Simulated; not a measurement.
# H2O (singlet): trial inputs and their diagnosis at distance O1–H2 = 2.065 Å

2 inputs are run for H2O (singlet) as typed; the log has to tell whether the result can be used and what must change.

Computed with an electronic-structure code, Gaussian basis. Level: the settings change from run to run.

### 1 The geometry

The geometry derives from a PBE0/def2-TZVP stationary point (not a proven minimum). One bond is set to the value named and the two fragments are kept rigid.

3 atoms, charge 0, spin multiplicity 1.

Atoms are counted from 1 here; the program's logs count them from 0.

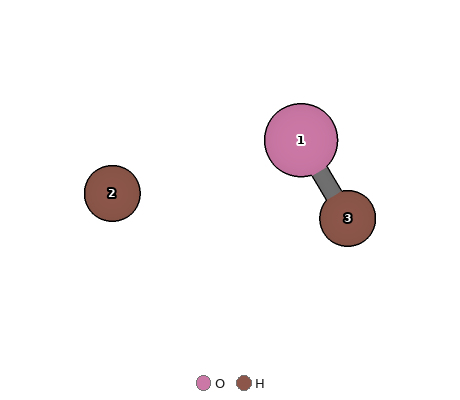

The structure; oxygen pink, hydrogen brown; atoms are numbered from 1 in the order of the file.

### 2 Try 1

File in.yaml:

```yaml
crystal:
  periodic: [false, false, false]
  atoms:
    - {symbol: O, position_ang: [0.000000, -0.102945, 0.049089]}
    - {symbol: H, position_ang: [0.000000, 1.153294, -1.589840]}
    - {symbol: H, position_ang: [0.000000, 0.480783, 0.810639]}
basis:
  gaussian: {orbitals: 6-31G}
magnetization: {spin_polarized: false, initial_magnetization: 1}
hamiltonian: {pseudopotentials: {relativity: none}}
correlation: {method: fic_mrcisd_q_relaxed, electrons: outside_noble_gas, active_space: {window: {electrons: 4, orbitals: 3}, states: [{multiplicity: 1, weights: [1, 0.5, 1]}, {multiplicity: 3, weights: [1]}]}}
```

Command:

```sh
$ dft run in.yaml --threads 1 --pin off --events-out ev --progress --plain --max-ram 2393MiB
```

Standard output:

```text
Error: a molecule whose nuclei and cores have a total charge of 10 cannot have a net charge of 0 together with 1 unpaired electrons
```

It took 0.03 s on 1 thread of Intel Xeon Platinum 8488C, shared host.

Diagnosis: The run was refused. The number of unpaired electrons doesn't fit the electron count. To mend it, make charge and initial_magnetization agree.

### 3 Try 2

File in.yaml:

```yaml
crystal:
  periodic: [false, false, false]
  atoms:
    - {symbol: O, position_ang: [0.000000, -0.102945, 0.049089]}
    - {symbol: H, position_ang: [0.000000, 1.153294, -1.589840]}
    - {symbol: H, position_ang: [0.000000, 0.480783, 0.810639]}
basis:
  gaussian: {orbitals: 6-31G}
magnetization: {spin_polarized: false, initial_magnetization: 1}
correlation: {method: ccsdt, electrons: outside_noble_gas}
```

Same command.

Standard output:

```text
Error: a molecule whose nuclei and cores have a total charge of 10 cannot have a net charge of 0 together with 1 unpaired electrons
```

Wall time 0.03 s (1 thread of Intel Xeon Platinum 8488C, shared host).

Diagnosis: The run was refused. The number of unpaired electrons doesn't fit the electron count. To mend it, make charge and initial_magnetization agree.

### 4 How the runs ended

| try | level | ended | cause | time |
| --- | --- | --- | --- | --- |
| 1 | MRCISD+Q(relaxed)(4,3)/6-31G | refused | the number of unpaired electrons doesn't fit the electron count | 0.03 s |
| 2 | CCSDT on ROHF/6-31G | refused | the number of unpaired electrons doesn't fit the electron count | 0.03 s |

2 refused.
